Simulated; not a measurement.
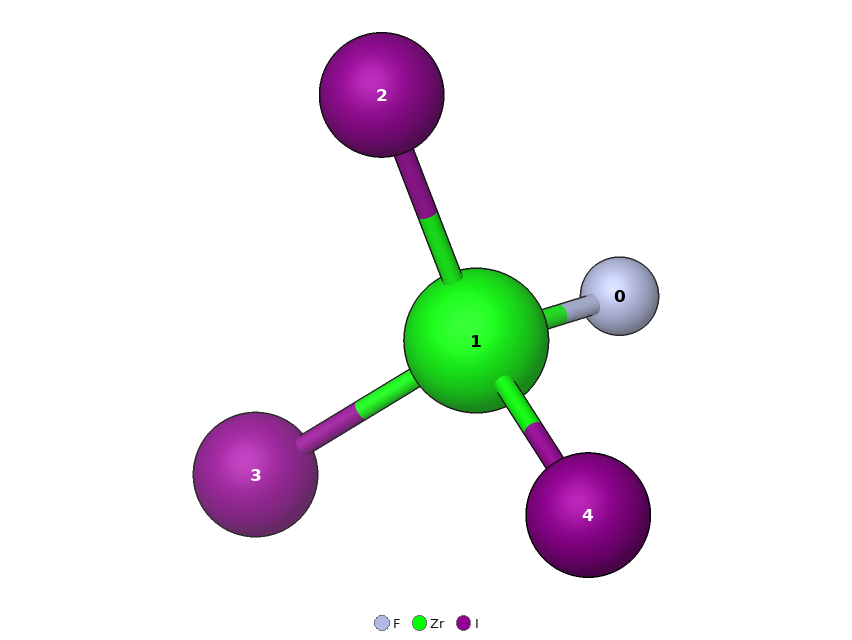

Starting geometry of the run. Atoms are numbered from 0, in the order of the input.

The calculation was set up as follows.

```yaml
crystal:
  periodic: [false, false, false]
  atoms:
    - {symbol: F, position_ang: [-0.604708, -0.038531, 1.925922]}
    - {symbol: Zr, position_ang: [-0.037607, -0.016580, 0.141522]}
    - {symbol: I, position_ang: [2.127539, -1.583263, -0.119491]}
    - {symbol: I, position_ang: [-2.013227, -0.936077, -1.427530]}
    - {symbol: I, position_ang: [0.578002, 2.500749, -0.561723]}
basis:
  gaussian: {orbitals: def2-SVP}
magnetization: {spin_polarized: true, initial_magnetization: 0}
hamiltonian: {xc: {name: revPBE}, dispersion: d3bjatm}
md: {timestep: 1 fs, n_steps: 30, ensemble: nvt_langevin, temperature: 1000, initial_velocities: maxwell_boltzmann, friction: 0.01, seed: 834}
```

It was started with:

```sh
dft run in.yaml --threads 4 --pin off --events-out ev --progress --plain --max-ram 11315MiB
```

Output (its end):

```
mean field -28308.56011052 eV, -1040.3203958305 hartree, gradient 7.3e-6 eV, S^2 0.000000; 1 other end points of the search recorded, 0 dependent functions left out
the calculation of the forces begins
reference -28308.56018391 eV, -1040.3203985275 hartree; 48, 48 occupied and 75, 75 virtual orbitals, 1374 factors
md step    30: t =    30.00 fs  T =   580.3 K  F+E_penalty+E_count = -28309.03436636 eV  E_kin = 0.375071 eV  (31 SCF iters)
Total energy: -28309.03443974 eV, -1040.3378271079 hartree
Atom 0 at    -0.621579    -0.164615     2.014112 Å, force     0.746070     0.388205    -2.166849 eV/Å
Atom 1 at    -0.014625     0.050878     0.087132 Å, force    -1.340876    -1.502722     3.565959 eV/Å
Atom 2 at     2.016436    -1.564319    -0.261419 Å, force     0.954110    -0.577678    -0.178719 eV/Å
Atom 3 at    -1.952600    -0.989319    -1.338971 Å, force    -0.803875    -0.278079    -0.685329 eV/Å
Atom 4 at     0.535329     2.478415    -0.509933 Å, force     0.444570     1.970273    -0.535062 eV/Å
Dipole moment:     0.110985     0.126543    -0.277803 e Å
```

The calculation finished and met its thresholds.

The calculation behind this (5 atoms in its input) took 87 s of wall time on 4 threads of Arm Neoverse V2. The host was shared with other jobs. The program was a development build.
